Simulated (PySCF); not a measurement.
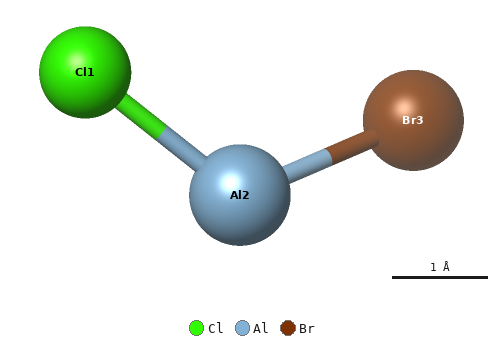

Fig. 1: The input geometry (ball-and-stick view, seen at a tilt; atoms are numbered from 1 in the order of the input). Sticks mark near contacts.

Property calculation, with input and output: AlBrCl

The run: property calculation of AlBrCl, multiplicity 4, SMILES [Cl][Al][Br]. Method and program: HF/6-311G, ROHF (PySCF 2.14.0).

The geometry is that of the parent species in another charge or spin state. The geometry comes from this level: PBE0-D4/def2-TZVP.

## Input (calc.py)
```python
import numpy
from pyscf import gto, scf, lo

mol = gto.M(
    atom='input.xyz',
    cart=True,
    verbose=3,
    spin=3,
    max_memory=1860,
    basis='6-311g',
)

mf = scf.ROHF(mol)
mf.max_cycle = 100
mf.kernel()
if not mf.converged:
    mf = mf.newton().run(mf.mo_coeff, mf.mo_occ)

energy = mf.e_tot
print(f'total energy: {energy:.8f} hartree')
dip = mf.dip_moment()
pop, q = mf.mulliken_pop()
quad = mf.quad_moment()
occ = mf.mo_coeff[:, mf.mo_occ > 0]
iaos = lo.vec_lowdin(lo.iao.iao(mol, occ), mf.get_ovlp())
c = iaos.T @ mf.get_ovlp() @ occ
pop_iao, q_iao = scf.hf.mulliken_pop(lo.iao.reference_mol(mol), (c * mf.mo_occ[mf.mo_occ > 0]) @ c.T, numpy.eye(c.shape[0]), verbose=0)
print('IAO charges', numpy.round(q_iao, 4))
```

## File input.xyz
```
3

Cl     0.439900     1.761100     0.423900
Al    -0.648100     0.131300    -0.337700
Br     0.197100    -1.957200    -0.099400
```

Launched with:
```bash
OMP_NUM_THREADS=1 python calc.py
```

## What the program printed
```
converged SCF energy = -3273.64671351995
total energy: -3273.64671352 hartree
Dipole moment(X, Y, Z, Debye): -0.13243, -6.06982, -0.71114
 ** Mulliken pop  **
pop of  0 Cl 1s           0.77755
pop of  0 Cl 2s           1.18796
pop of  0 Cl 3s           0.90731
pop of  0 Cl 4s           1.07788
pop of  0 Cl 5s           0.96325
pop of  0 Cl 6s           1.08230
pop of  0 Cl 2px          2.47001
pop of  0 Cl 2py          2.46359
pop of  0 Cl 2pz          2.47259
pop of  0 Cl 3px         -0.49753
pop of  0 Cl 3py         -0.49324
pop of  0 Cl 3pz         -0.49929
pop of  0 Cl 4px          0.33469
pop of  0 Cl 4py          0.30686
pop of  0 Cl 4pz          0.34654
pop of  0 Cl 5px          1.07625
pop of  0 Cl 5py          1.01947
pop of  0 Cl 5pz          1.09525
pop of  0 Cl 6px          0.49386
pop of  0 Cl 6py          0.43750
pop of  0 Cl 6pz          0.50437
pop of  1 Al 1s           0.79003
pop of  1 Al 2s           1.18252
pop of  1 Al 3s           0.98544
pop of  1 Al 4s           1.00631
pop of  1 Al 5s           0.74781
pop of  1 Al 6s           0.39540
pop of  1 Al 2px          0.70366
pop of  1 Al 2py          0.70211
pop of  1 Al 2pz          0.70809
pop of  1 Al 3px          1.27483
pop of  1 Al 3py          1.27538
pop of  1 Al 3pz          1.27223
pop of  1 Al 4px          0.17491
pop of  1 Al 4py          0.19384
pop of  1 Al 4pz          0.21307
pop of  1 Al 5px          0.31524
pop of  1 Al 5py          0.06056
pop of  1 Al 5pz          0.57463
pop of  1 Al 6px          0.04219
pop of  1 Al 6py         -0.01258
pop of  1 Al 6pz          0.13377
pop of  2 Br 1s           0.74797
pop of  2 Br 2s           1.20951
pop of  2 Br 3s           1.16096
pop of  2 Br 4s           0.77908
pop of  2 Br 5s           1.13470
pop of  2 Br 6s           1.03911
pop of  2 Br 7s           1.27244
pop of  2 Br 8s           0.73592
pop of  2 Br 2px          0.15703
pop of  2 Br 2py          0.15727
pop of  2 Br 2pz          0.15736
pop of  2 Br 3px          1.83415
pop of  2 Br 3py          1.83403
pop of  2 Br 3pz          1.83399
pop of  2 Br 4px          1.59399
pop of  2 Br 4py          1.60361
pop of  2 Br 4pz          1.60708
pop of  2 Br 5px          0.38268
pop of  2 Br 5py          0.37497
pop of  2 Br 5pz          0.36687
pop of  2 Br 6px          0.22373
pop of  2 Br 6py          0.24932
pop of  2 Br 6pz          0.28782
pop of  2 Br 7px          0.83195
pop of  2 Br 7py          1.07159
pop of  2 Br 7pz          1.05293
pop of  2 Br 8px          0.32153
pop of  2 Br 8py          0.35489
pop of  2 Br 8pz          0.45614
pop of  2 Br 3dxx         0.99733
pop of  2 Br 3dxy         1.55426
pop of  2 Br 3dxz         1.55536
pop of  2 Br 3dyy         0.99364
pop of  2 Br 3dyz         1.55554
pop of  2 Br 3dzz         0.99834
pop of  2 Br 4dxx         0.30504
pop of  2 Br 4dxy         0.44561
pop of  2 Br 4dxz         0.44463
pop of  2 Br 4dyy         0.30343
pop of  2 Br 4dyz         0.44452
pop of  2 Br 4dzz         0.30307
 ** Mulliken atomic charges  **
charge of    0Cl =     -0.52718
charge of    1Al =      0.26057
charge of    2Br =      0.26661
Traceless quadrupole moment (Debye*A):

IAO charges [-0.4017  0.0459  0.3559]
```

## Key numbers

```json
{"quantity": "outcome", "value": "converged"}
{"quantity": "total energy", "value": "−3273.646714 hartree"}
{"quantity": "basis functions", "value": "83"}
{"quantity": "⟨S²⟩", "value": "3.750"}
{"quantity": "dipole moment", "value": "6.11 D"}
{"quantity": "hardware", "value": "1 thread of Arm Neoverse V1, 24 GiB of memory available, shared host"}
{"quantity": "wall time", "value": "2.2 s"}
{"quantity": "peak memory", "value": "0.16 GiB"}
```
